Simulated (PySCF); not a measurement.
# C6H9N3: runs on many settings

Which settings matter for C6H9N3 (`CCc1ncnc(C)n1`)?

The runs use PySCF 2.14.0, with density-fitted response routines of our own; the level of theory stands in each step. All values are computed, except where a source is named. Atoms count from 0, in the outputs and in this text.

## Step 1: The molecule as given

18 atoms, charge 0, multiplicity 1; geometry from: GFN2-xTB.

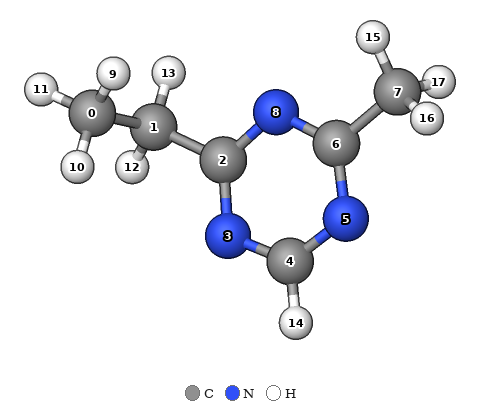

The starting geometry (carbon grey, nitrogen blue, hydrogen white), atoms numbered.

## Step 2: Shielding tensors: PBE0/pcSseg-1

What the job is given:

```
{"job": {"kind": "nmr", "xc": "PBE0", "basis": "pcSseg-1"}, "charge": 0, "multiplicity": 1}
C      2.618169     0.598801    -0.371424
C      1.869926     0.077416     0.858031
C      0.511286    -0.387029     0.452232
N      0.370979    -1.653022     0.066376
C     -0.846502    -1.990986    -0.312221
N     -1.896273    -1.192450    -0.333023
C     -1.665773     0.055127     0.069887
C     -2.807570     1.008175     0.091566
N     -0.478766     0.494932     0.466705
H      2.078787     1.433704    -0.812529
H      2.715245    -0.187803    -1.115928
H      3.611525     0.935323    -0.086603
H      2.413591    -0.761556     1.292164
H      1.765282     0.878517     1.589777
H     -0.997682    -3.014086    -0.635754
H     -2.447919     2.020476    -0.067884
H     -3.539261     0.727783    -0.660238
H     -3.283803     0.962996     1.070550
```

Method: GIAO PBE0/pcSseg-1 NMR shielding, non-relativistic, gas phase.

The run is started by

```console
OMP_NUM_THREADS=1 python probes_run.py task.json out
```

This one command runs all jobs of the session in turn.

What it wrote:

```text
coarse grid: 15288 points
cycle   1  E = -397.6876163695  dE =  1.554e+00  |g| = 5.730e-01  |ddm| = 3.885e+00
cycle   2  E = -397.6503458511  dE =  3.727e-02  |g| = 7.361e-01  |ddm| = 9.485e-01
cycle   3  E = -397.7618545444  dE = -1.115e-01  |g| = 6.632e-02  |ddm| = 4.784e-01
cycle   4  E = -397.7625671865  dE = -7.126e-04  |g| = 3.428e-02  |ddm| = 6.082e-02
cycle   5  E = -397.7628216732  dE = -2.545e-04  |g| = 5.927e-03  |ddm| = 2.843e-02
cycle   6  E = -397.7628276919  dE = -6.019e-06  |g| = 3.386e-03  |ddm| = 7.809e-03
cycle   7  E = -397.7628302364  dE = -2.545e-06  |g| = 9.079e-04  |ddm| = 3.290e-03
final grid: 148576 points
cycle   8  E = -397.8111227952  dE = -4.676e-05  |g| = 7.959e-03  |ddm| = 2.930e-02
cycle   9  E = -397.8111199351  dE =  2.860e-06  |g| = 8.889e-03  |ddm| = 1.392e-02
cycle  10  E = -397.8111380633  dE = -1.813e-05  |g| = 1.532e-03  |ddm| = 7.267e-03
cycle  11  E = -397.8111385898  dE = -5.265e-07  |g| = 4.009e-04  |ddm| = 1.529e-03
cycle  12  E = -397.8111386235  dE = -3.371e-08  |g| = 1.559e-04  |ddm| = 4.188e-04
cycle  13  E = -397.8111386286  dE = -5.140e-09  |g| = 2.884e-05  |ddm| = 1.202e-04
cycle  14  E = -397.8111386288  dE = -1.725e-10  |g| = 1.243e-05  |ddm| = 3.143e-05
converged SCF energy = -397.8111386288

GIAO shielding tensors (ppm)
atom      isotropic    diamagn.    paramagn.     s11        s22        s33       span
  0 C      168.721     246.594     -77.873    159.541    161.038    185.585     26.045
  1 C      148.541     247.606     -99.064    129.472    142.956    173.196     43.723
  2 C       -0.810     259.153    -259.963    -80.799    -49.674    128.043    208.842
  3 N      -36.629     335.256    -371.885   -235.104   -152.131    277.348    512.452
  4 C       14.533     252.530    -237.997    -83.214      5.333    121.480    204.693
  5 N      -38.840     336.175    -375.015   -236.416   -155.951    275.846    512.262
  6 C        3.636     258.773    -255.137    -82.573    -33.813    127.293    209.866
  7 C      158.114     246.917     -88.802    134.199    152.371    187.772     53.574
  8 N      -43.165     337.930    -381.095   -232.288   -151.278    254.071    486.359
  9 H       30.377      30.770      -0.393     25.781     29.716     35.633      9.851
 10 H       30.366      30.000       0.366     25.925     29.396     35.777      9.852
 11 H       30.253      27.410       2.843     26.404     26.772     37.582     11.177
 12 H       28.763      30.375      -1.612     25.357     27.287     33.644      8.286
 13 H       28.800      31.030      -2.230     25.334     27.621     33.447      8.113
 14 H       22.549      29.938      -7.388     17.657     24.059     25.933      8.276
 15 H       29.006      29.391      -0.385     24.555     28.722     33.741      9.187
 16 H       28.983      27.996       0.987     24.665     28.038     34.246      9.581
 17 H       28.682      27.384       1.298     25.945     26.547     33.553      7.608
```

Wall time 51 s (1 thread, shared host).

The references, computed at this level on geometries of the same kind, shield at (ppm): ¹H TMS 31.72, ¹³C TMS 186.9, ¹⁵N NH3 267.7. Their shielding less the atom's gives the shift. The references are single molecules in the gas phase, so shifts against H2O, NH3, PH3, H3PO4 or CFCl3 are not on the usual liquid scales and can be off by tens of ppm. Atoms listed in one row are averaged.

```csv
atoms,environment,σ (ppm),δ (ppm),δ scaled to CDCl3
C2,substituted aromatic carbon next to a ring nitrogen,-0.8,187.7,181.3
C6,substituted aromatic carbon next to a ring nitrogen,3.6,183.3,177.0
C4,aromatic CH between two ring heteroatoms,14.5,172.4,166.3
C1,sp3 CH2 on an aromatic ring,148.5,38.4,35.5
C7,methyl carbon on an aromatic ring,158.1,28.8,26.2
C0,methyl carbon,168.7,18.2,15.9
H14,hydrogen on an aromatic CH between two ring heteroatoms,22.55,9.17,8.75
"H12, H13",hydrogen on an sp3 CH2 on an aromatic ring,28.78,2.94,2.87
"H15, H16, H17",hydrogen on a methyl carbon on an aromatic ring,28.89,2.83,2.77
"H9, H10, H11",hydrogen on a methyl carbon,30.33,1.39,1.41
N8,pyridine-type ring nitrogen,-43.2,310.9,–
N5,pyridine-type ring nitrogen,-38.8,306.6,–
N3,pyridine-type ring nitrogen,-36.6,304.4,–
```

The scaled column applies a straight-line fit of computed shieldings to shifts measured in CDCl3 (root-mean-square error 0.16 ppm for H, 1.9 ppm for C).

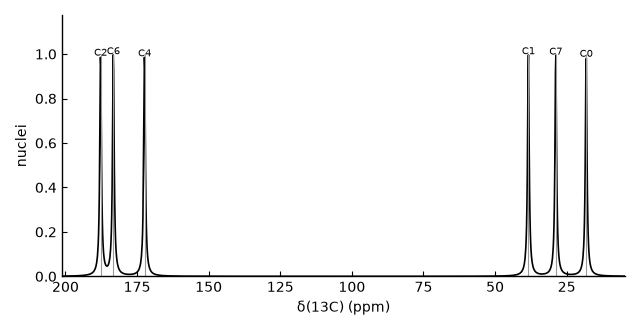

¹³C lines at the computed shifts, without couplings. Lines are broadened to a width of 0.68 ppm (Lorentzian).

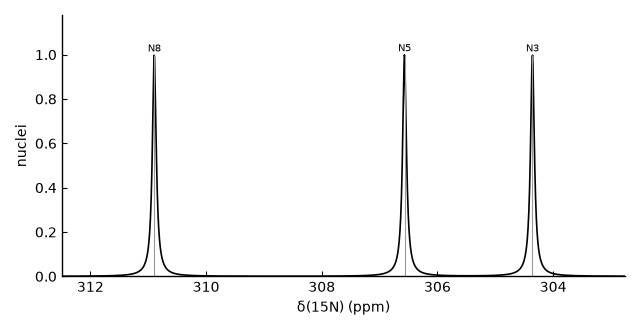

¹⁵N lines at the computed shifts, without couplings. Lines are broadened to a width of 0.08 ppm (Lorentzian).

Charges from the same density, by scheme (e):

```csv
atoms,Mulliken,IAO,Hirshfeld,ESP fit
C0,-0.29,-0.41,-0.11,-0.11
C1,-0.12,-0.27,-0.07,-0.03
C2,0.18,0.29,0.15,0.85
N3,-0.42,-0.34,-0.17,-0.88
C4,0.29,0.14,0.09,0.82
N5,-0.42,-0.34,-0.18,-0.94
C6,0.15,0.30,0.15,1.17
C7,-0.14,-0.44,-0.12,-0.70
N8,-0.41,-0.35,-0.17,-0.93
```

Mulliken charges:

C0 -0.29; C1 -0.12; C2 0.18; N3 -0.42; C4 0.29; N5 -0.42; C6 0.15; C7 -0.14; N8 -0.41; H9 0.12; H10 0.12; H11 0.12; H12 0.14; H13 0.14; H14 0.12; H15 0.14; H16 0.14; H17 0.15

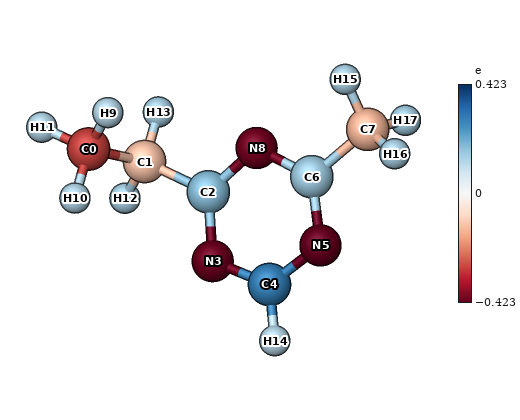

Mulliken charges, as colours on the atoms.

Mayer bond orders: C0–C1 1.03, C1–C2 1.02, C2–N3 1.43, N3–C4 1.48, C4–N5 1.48, N5–C6 1.43, C6–C7 1.04, C6–N8 1.44, N8–C2 1.44.

Ring of atoms C2, N3, C4, N5, C6, N8: NICS(0) -4.5, NICS(1) -10.1, NICS(1)zz -23.8 ppm (means of both faces).

Orbitals, density, ELF and potential are computed afterwards from the orbital file.

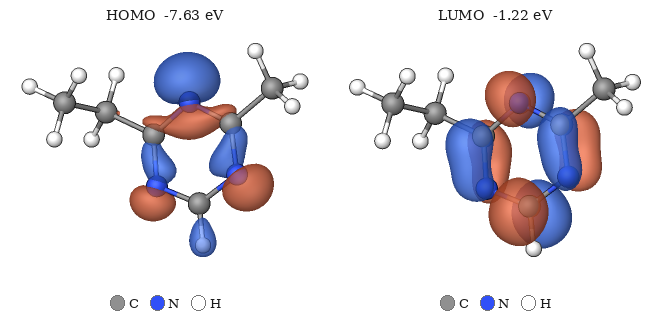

Frontier orbitals at PBE0/pcSseg-1; each surface holds 70 % of the orbital's density, blue and red mark the sign.

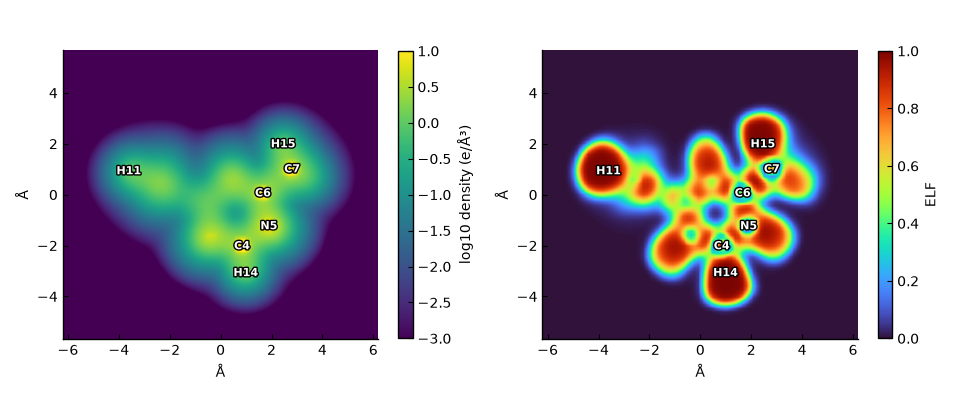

Density (left) and ELF (right) in a plane through or near 7 of the atoms.

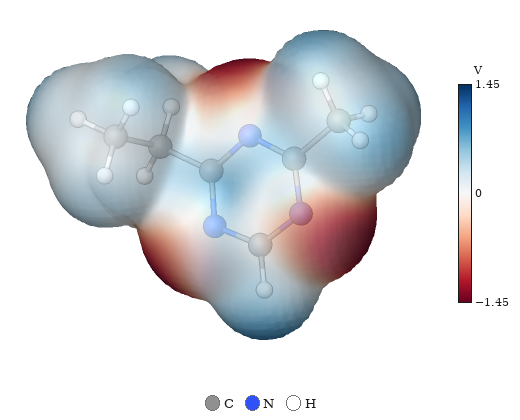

Electrostatic potential on the surface of density 0.002 e/bohr³; red is low, blue high. It runs from -1.45 V near N5 to 0.88 V near H14.

## Step 3: TDDFT and polarisability: PBE0/def2-SVPD

The job, as its differences from that of step 2:

```diff
@@ -1,2 +1,2 @@
-{"job": {"kind": "nmr", "xc": "PBE0", "basis": "pcSseg-1"}, "charge": 0, "multiplicity": 1}
+{"job": {"kind": "uv", "xc": "PBE0", "basis": "def2-SVPD", "nstates": 6, "ntriplets": 2}, "charge": 0, "multiplicity": 1}
 C      2.618169     0.598801    -0.371424
```

Level: TDDFT PBE0/def2-SVPD, vertical, gas phase, core orbitals frozen in the response.

What it wrote:

```text
coarse grid: 15288 points
cycle   1  E = -397.4746720727  dE =  1.468e+00  |g| = 5.551e-01  |ddm| = 7.599e+00
cycle   2  E = -397.4366829057  dE =  3.799e-02  |g| = 7.208e-01  |ddm| = 3.663e+00
cycle   3  E = -397.5467984481  dE = -1.101e-01  |g| = 6.381e-02  |ddm| = 2.223e+00
cycle   4  E = -397.5474940735  dE = -6.956e-04  |g| = 3.263e-02  |ddm| = 1.392e-01
cycle   5  E = -397.5477322083  dE = -2.381e-04  |g| = 5.834e-03  |ddm| = 9.008e-02
cycle   6  E = -397.5477385926  dE = -6.384e-06  |g| = 3.228e-03  |ddm| = 2.113e-02
cycle   7  E = -397.5477409443  dE = -2.352e-06  |g| = 8.816e-04  |ddm| = 8.695e-03
final grid: 148576 points
cycle   8  E = -397.5947667028  dE = -4.424e-05  |g| = 7.714e-03  |ddm| = 1.232e-01
cycle   9  E = -397.5947632099  dE =  3.493e-06  |g| = 8.792e-03  |ddm| = 4.085e-02
cycle  10  E = -397.5947815593  dE = -1.835e-05  |g| = 1.550e-03  |ddm| = 2.194e-02
cycle  11  E = -397.5947821211  dE = -5.618e-07  |g| = 3.630e-04  |ddm| = 4.078e-03
cycle  12  E = -397.5947821490  dE = -2.793e-08  |g| = 1.517e-04  |ddm| = 1.057e-03
cycle  13  E = -397.5947821538  dE = -4.837e-09  |g| = 2.780e-05  |ddm| = 3.640e-04
cycle  14  E = -397.5947821540  dE = -1.752e-10  |g| = 1.176e-05  |ddm| = 9.642e-05
converged SCF energy = -397.5947821540

Static polarisability (au): isotropic 88.471, principal 63.721 91.495 110.197

Singlet excitations
state   eV       nm        f      main configurations
  1   4.6212    268.3   0.00501   H->L 0.95
  2   4.6410    267.1   0.00039   H->L+1 0.58, H-1->L 0.38
  3   4.7224    262.5   0.00004   H-1->L 0.61, H->L+1 0.38
  4   4.8397    256.2   0.00681   H-1->L+1 0.99
  5   6.1843    200.5   0.00534   H-2->L 0.62, H-3->L+1 0.36
  6   6.8931    179.9   0.04040   H-2->L+1 0.67, H-3->L 0.29

Triplet excitations (Tamm-Dancoff, eV): 4.0796 4.2900
```

It took 80 s on 1 thread, shared host.

The orbitals next to the gap, with their largest atomic shares:

```csv
orbital,eV,atoms
HOMO−3,-9.23,"N8 36 %, C4 14 %, C6 10 %"
HOMO−2,-8.91,"N5 25 %, N3 24 %, C2 11 %"
HOMO−1,-7.75,"N3 39 %, N5 30 %, C4 7 %"
HOMO,-7.63,"N8 44 %, N5 19 %, N3 11 %"
LUMO,-1.26,"C4 27 %, N8 20 %, N5 13 %"
LUMO+1,-1.18,"C6 21 %, C2 20 %, N3 17 %"
LUMO+2,0.76,"C7 15 %, C4 14 %, C6 13 %"
```

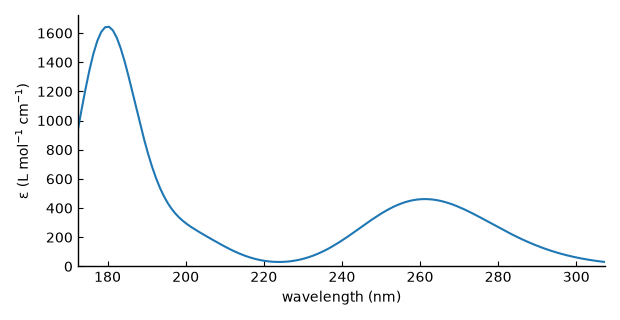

Absorption spectrum: each of the 6 states is a Gaussian band of 0.4 eV half-width at 1/e. Beyond the last state computed it falls off for lack of states.

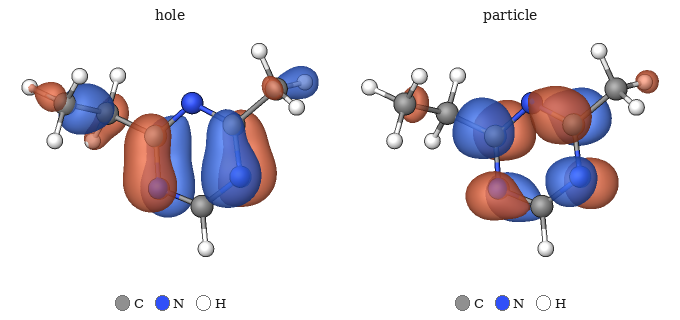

Leading natural transition orbitals of singlet state 6: the electron leaves the hole (left) for the particle orbital (right).

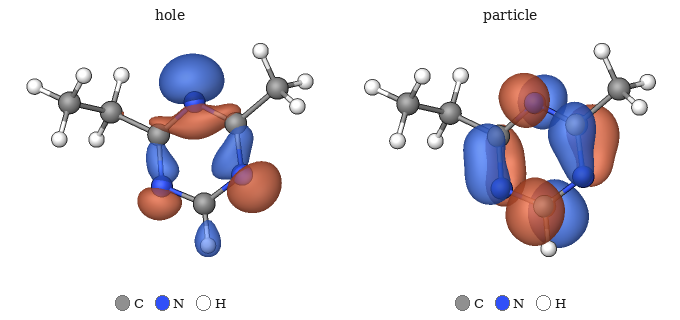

Leading natural transition orbitals of singlet state 1: the electron leaves the hole (left) for the particle orbital (right).

Ground-state properties from the same run:

```csv
property,computed
dipole moment (D),0.80
polarisability (Å³),13.11
HOMO–LUMO gap (eV),6.38
−ε(HOMO) (eV),7.63
```

## Step 4: NMR shieldings: PBE0/pcSseg-1

The job, as its differences from that of step 3:

```diff
@@ -1,2 +1,2 @@
-{"job": {"kind": "uv", "xc": "PBE0", "basis": "def2-SVPD", "nstates": 6, "ntriplets": 2}, "charge": 0, "multiplicity": 1}
+{"job": {"kind": "nmr", "xc": "PBE0", "basis": "pcSseg-1", "pop": true, "scf": {"level_shift": 0.9, "max_cycle": 98}}, "charge": 0, "multiplicity": 1}
 C      2.618169     0.598801    -0.371424
```

Level: GIAO PBE0/pcSseg-1 NMR shielding, non-relativistic, gas phase.

What it wrote:

```text
final grid: 148576 points
cycle   1  E = -397.5182482078  dE =  1.772e+00  |g| = 1.055e+00  |ddm| = 3.769e+00
cycle   2  E = -397.7739909499  dE = -2.557e-01  |g| = 3.380e-01  |ddm| = 7.153e-01
cycle   3  E = -397.8003719588  dE = -2.638e-02  |g| = 1.367e-01  |ddm| = 3.154e-01
cycle   4  E = -397.8070183902  dE = -6.646e-03  |g| = 6.874e-02  |ddm| = 1.892e-01
cycle   5  E = -397.8092541000  dE = -2.236e-03  |g| = 3.849e-02  |ddm| = 1.074e-01
cycle   6  E = -397.8101801711  dE = -9.261e-04  |g| = 2.544e-02  |ddm| = 6.447e-02
cycle   7  E = -397.8106215582  dE = -4.414e-04  |g| = 1.911e-02  |ddm| = 4.136e-02
cycle   8  E = -397.8108489193  dE = -2.274e-04  |g| = 1.525e-02  |ddm| = 2.577e-02
cycle   9  E = -397.8109732655  dE = -1.243e-04  |g| = 1.250e-02  |ddm| = 1.664e-02
cycle  10  E = -397.8110492802  dE = -7.601e-05  |g| = 8.825e-03  |ddm| = 1.115e-02
cycle  11  E = -397.8110855316  dE = -3.625e-05  |g| = 7.809e-03  |ddm| = 7.966e-03
cycle  12  E = -397.8111072780  dE = -2.175e-05  |g| = 6.480e-03  |ddm| = 5.488e-03
cycle  13  E = -397.8111203202  dE = -1.304e-05  |g| = 5.181e-03  |ddm| = 3.958e-03
cycle  14  E = -397.8111281620  dE = -7.842e-06  |g| = 3.990e-03  |ddm| = 2.924e-03
cycle  15  E = -397.8111326661  dE = -4.504e-06  |g| = 3.048e-03  |ddm| = 2.142e-03
cycle  16  E = -397.8111351813  dE = -2.515e-06  |g| = 2.361e-03  |ddm| = 1.579e-03
cycle  17  E = -397.8111366409  dE = -1.460e-06  |g| = 1.815e-03  |ddm| = 1.182e-03
cycle  18  E = -397.8111374818  dE = -8.408e-07  |g| = 1.392e-03  |ddm| = 8.862e-04
cycle  19  E = -397.8111379693  dE = -4.875e-07  |g| = 1.060e-03  |ddm| = 6.672e-04
cycle  20  E = -397.8111382491  dE = -2.798e-07  |g| = 8.080e-04  |ddm| = 5.040e-04
cycle  21  E = -397.8111384106  dE = -1.615e-07  |g| = 6.135e-04  |ddm| = 3.805e-04
cycle  22  E = -397.8111385037  dE = -9.303e-08  |g| = 4.644e-04  |ddm| = 2.880e-04
cycle  23  E = -397.8111385571  dE = -5.339e-08  |g| = 3.511e-04  |ddm| = 2.179e-04
cycle  24  E = -397.8111385876  dE = -3.058e-08  |g| = 2.656e-04  |ddm| = 1.651e-04
cycle  25  E = -397.8111386052  dE = -1.753e-08  |g| = 2.012e-04  |ddm| = 1.251e-04
cycle  26  E = -397.8111386152  dE = -1.006e-08  |g| = 1.523e-04  |ddm| = 9.485e-05
cycle  27  E = -397.8111386210  dE = -5.780e-09  |g| = 1.154e-04  |ddm| = 7.201e-05
cycle  28  E = -397.8111386243  dE = -3.317e-09  |g| = 8.782e-05  |ddm| = 5.488e-05
cycle  29  E = -397.8111386262  dE = -1.909e-09  |g| = 6.681e-05  |ddm| = 4.162e-05
cycle  30  E = -397.8111386273  dE = -1.099e-09  |g| = 5.082e-05  |ddm| = 3.160e-05
cycle  31  E = -397.8111386280  dE = -6.343e-10  |g| = 3.860e-05  |ddm| = 2.397e-05
cycle  32  E = -397.8111386283  dE = -3.663e-10  |g| = 2.911e-05  |ddm| = 1.811e-05
level shift removed, Fock matrix diagonalised once more
converged SCF energy = -397.8111386283

GIAO shielding tensors (ppm)
atom      isotropic    diamagn.    paramagn.     s11        s22        s33       span
  0 C      168.719     246.594     -77.875    159.539    161.035    185.583     26.045
  1 C      148.539     247.606     -99.067    129.470    142.954    173.194     43.724
  2 C       -0.811     259.154    -259.964    -80.804    -49.671    128.043    208.847
  3 N      -36.626     335.256    -371.881   -235.115   -152.123    277.361    512.475
  4 C       14.532     252.531    -237.999    -83.218      5.336    121.477    204.695
  5 N      -38.835     336.175    -375.010   -236.427   -155.943    275.864    512.291
  6 C        3.635     258.773    -255.138    -82.578    -33.809    127.292    209.870
  7 C      158.112     246.917     -88.804    134.197    152.370    187.771     53.574
  8 N      -43.164     337.929    -381.093   -232.297   -151.272    254.077    486.374
  9 H       30.376      30.770      -0.393     25.782     29.716     35.632      9.851
 10 H       30.366      30.000       0.366     25.925     29.396     35.777      9.852
 11 H       30.253      27.410       2.843     26.404     26.772     37.581     11.177
 12 H       28.763      30.375      -1.612     25.357     27.287     33.643      8.286
 13 H       28.800      31.030      -2.230     25.334     27.621     33.446      8.113
 14 H       22.550      29.938      -7.388     17.657     24.059     25.933      8.275
 15 H       29.006      29.391      -0.385     24.555     28.722     33.741      9.186
 16 H       28.983      27.996       0.987     24.665     28.038     34.245      9.580
 17 H       28.682      27.384       1.298     25.945     26.547     33.553      7.608
```

Wall time 95 s (1 thread, shared host).

Despite a large level shift, the SCF converged in 32 cycles.

In short: δ C2 187.7, C6 183.3, C4 172.4, C1 38.4, H14 9.17, H12 2.94 ppm (means over like atoms).

## Step 5: NMR shieldings: wB97X-D/pcSseg-1 in acetonitrile

The job, as its differences from that of step 4:

```diff
@@ -1,2 +1,2 @@
-{"job": {"kind": "nmr", "xc": "PBE0", "basis": "pcSseg-1", "pop": true, "scf": {"level_shift": 0.9, "max_cycle": 98}}, "charge": 0, "multiplicity": 1}
+{"job": {"kind": "nmr", "xc": "wB97X-D", "basis": "pcSseg-1", "solvent": "acetonitrile", "pop": true, "scf": {"conv": 1e-07}}, "charge": 0, "multiplicity": 1}
 C      2.618169     0.598801    -0.371424
```

With the program's defaults for keys left out, this is: GIAO wB97X-D/pcSseg-1 NMR shielding, non-relativistic, IEF-PCM acetonitrile.

What it wrote:

```text
final grid: 148576 points
cycle   1  E = -398.0616786288  dE =  1.877e+00  |g| = 6.037e-01  |ddm| = 3.848e+00
cycle   2  E = -398.0838189081  dE = -2.214e-02  |g| = 5.873e-01  |ddm| = 8.087e-01
cycle   3  E = -398.1473906749  dE = -6.357e-02  |g| = 3.941e-02  |ddm| = 3.198e-01
cycle   4  E = -398.1478165891  dE = -4.259e-04  |g| = 2.460e-02  |ddm| = 7.942e-02
cycle   5  E = -398.1479521841  dE = -1.356e-04  |g| = 4.736e-03  |ddm| = 2.839e-02
cycle   6  E = -398.1479610017  dE = -8.818e-06  |g| = 1.633e-03  |ddm| = 8.969e-03
cycle   7  E = -398.1479621150  dE = -1.113e-06  |g| = 6.435e-04  |ddm| = 2.942e-03
cycle   8  E = -398.1479622612  dE = -1.463e-07  |g| = 2.515e-04  |ddm| = 8.573e-04
cycle   9  E = -398.1479622848  dE = -2.360e-08  |g| = 8.238e-05  |ddm| = 3.715e-04
converged SCF energy = -398.1479622848

GIAO shielding tensors (ppm)
atom      isotropic    diamagn.    paramagn.     s11        s22        s33       span
  0 C      169.203     246.665     -77.462    160.739    161.605    185.266     24.526
  1 C      148.506     247.303     -98.798    128.849    142.362    174.307     45.458
  2 C       -3.597     259.621    -263.218    -82.103    -57.826    129.138    211.241
  3 N      -26.135     337.527    -363.662   -201.125   -152.919    275.639    476.764
  4 C       12.254     252.681    -240.427    -84.907     -2.990    124.661    209.568
  5 N      -27.955     338.968    -366.923   -201.664   -156.391    274.190    475.853
  6 C        0.445     258.945    -258.499    -83.493    -43.810    128.639    212.132
  7 C      157.715     246.267     -88.552    133.132    151.508    188.504     55.373
  8 N      -33.976     339.453    -373.429   -200.937   -152.578    251.586    452.522
  9 H       30.470      30.992      -0.522     25.825     29.825     35.759      9.934
 10 H       30.481      30.182       0.299     25.985     29.544     35.913      9.927
 11 H       30.206      27.241       2.965     26.335     26.666     37.616     11.281
 12 H       28.837      30.278      -1.440     25.375     27.412     33.725      8.350
 13 H       28.855      30.978      -2.123     25.325     27.719     33.523      8.198
 14 H       22.612      29.764      -7.151     17.668     24.220     25.949      8.281
 15 H       29.030      29.240      -0.210     24.489     28.750     33.851      9.362
 16 H       29.033      27.785       1.248     24.629     28.117     34.354      9.725
 17 H       28.581      27.011       1.570     25.742     26.423     33.578      7.836
```

It took 48 s on 1 thread, shared host.

This run: δ C2 191.6, C6 187.5, C4 175.7, C1 39.5, H14 9.19, H12 2.96 ppm (means over like atoms).

(Continued in part 2 of 2.)
